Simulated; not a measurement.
How methods differ on BSiH3 (SMILES B[SiH])

BSiH3 has 5 atoms, charge 0, and is taken as a triplet. As SMILES, `B[SiH]`. The coordinates come from a GFN2-xTB relaxation.

```xyz
5

B    -0.2067   -0.7082    0.1267
Si    0.7608    0.8295   -0.3504
H    -1.3037   -0.6208    0.5495
H     0.2636   -1.7797    0.0100
H     0.4860    2.2792   -0.3358
```

Quantity: the energy change with the B1–H3 bond stretched from 1.179 to 1.768 Å, in eV. The values are calculated.

```json
{"level": "U-revPBE/STO-3G", "kind": "GGA", "program": "unnamed code", "value (eV)": "2.25", "less FCI/STO-3G": "-0.05", "CPU time (all runs)": "3.1 s"}
{"level": "UBLYP/STO-3G", "kind": "GGA", "program": "unnamed code", "value (eV)": "2.21", "less FCI/STO-3G": "-0.09", "CPU time (all runs)": "3 s"}
{"level": "UPBE/STO-3G", "kind": "GGA", "program": "unnamed code", "value (eV)": "2.29", "less FCI/STO-3G": "-0.01", "CPU time (all runs)": "3.1 s"}
{"level": "U-r2SCAN0/STO-3G", "kind": "hybrid meta-GGA", "program": "unnamed code", "value (eV)": "2.67", "less FCI/STO-3G": "+0.37", "CPU time (all runs)": "8.6 s"}
{"level": "UB3LYP/STO-3G", "kind": "global hybrid", "program": "unnamed code", "value (eV)": "2.45", "less FCI/STO-3G": "+0.15", "CPU time (all runs)": "3.4 s"}
{"level": "U-wB97X/STO-3G", "kind": "range-separated hybrid", "program": "unnamed code", "value (eV)": "2.65", "less FCI/STO-3G": "+0.35", "CPU time (all runs)": "18 s"}
{"level": "UCCSD/STO-3G", "kind": "coupled cluster or CI", "program": "unnamed code", "value (eV)": "2.33", "less FCI/STO-3G": "+0.03", "CPU time (all runs)": "0.36 s"}
{"level": "FCI/STO-3G", "kind": "exact in the basis", "program": "unnamed code", "value (eV)": "2.30", "less FCI/STO-3G": "0.00", "CPU time (all runs)": "2.5 s"}
```

FCI/STO-3G is exact within its basis and frozen core, so for wave-function methods in that basis the difference is their error; functionals converge differently with the basis, so for them it is only a difference. The first shape isn't each level's own minimum. The values span 2.21 to 2.67 eV. Spin contamination of the reference (⟨S²⟩ at least 0.1 too high) touches UCCSD/STO-3G. All rows use very small basis sets, so none should be taken for the real molecule's value. In so small a basis fixed costs decide the times, and correlated methods can beat functionals. CPU times are rough (shared hosts).

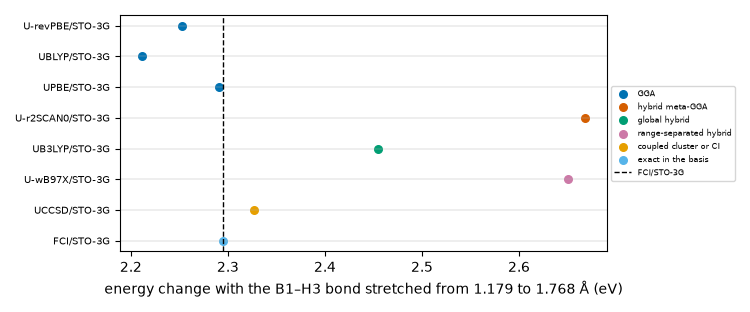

The values of the table, level by level.
